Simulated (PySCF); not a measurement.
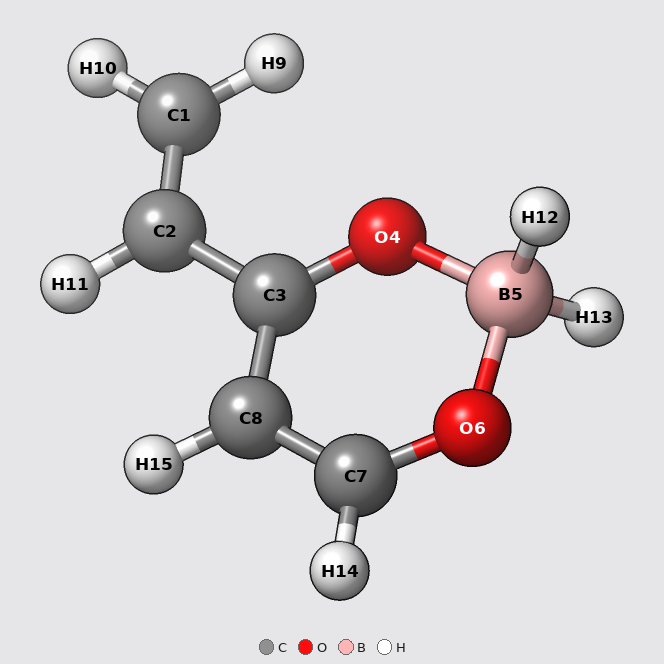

The geometry was computed by an optimisation with GFN2-xTB. No frequency run is at hand to confirm it as a minimum. Method: B3LYP/pcJ-1 indirect spin-spin coupling, non-relativistic, gas phase (PySCF 2.14.0). Isotopes: 11B, 13C, 1H, 17O.

Give the spin–spin coupling constants of these pairs, with the number of bonds between them: O4/B5, B5/O6, B5/H13, B5/H12, C3/B5, B5/C7, C2/B5, B5/C8, B5/H14.

```tsv
pair	bonds apart	J (Hz)
O4, B5	1	11.3
B5, O6	1	12.1
B5, H13	1	134.4
B5, H12	1	134.3
C3, B5	2	−1.7
B5, C7	2	−2.0
C2, B5	3	1.6
B5, C8	3	5.9
B5, H14	3	4.5
```

The geometry is semi-empirical. Around B such bond lengths and angles can be off by a tenth of an ångström or more and by several degrees, and values that hang on the shape move with them.

The B3LYP/pcJ-1 indirect spin-spin coupling run behind this (15 atoms in its input) took 2 min of wall time on one thread of Arm Neoverse N1, with a peak memory of 1.1 GiB. The host was shared, so the time is rough.
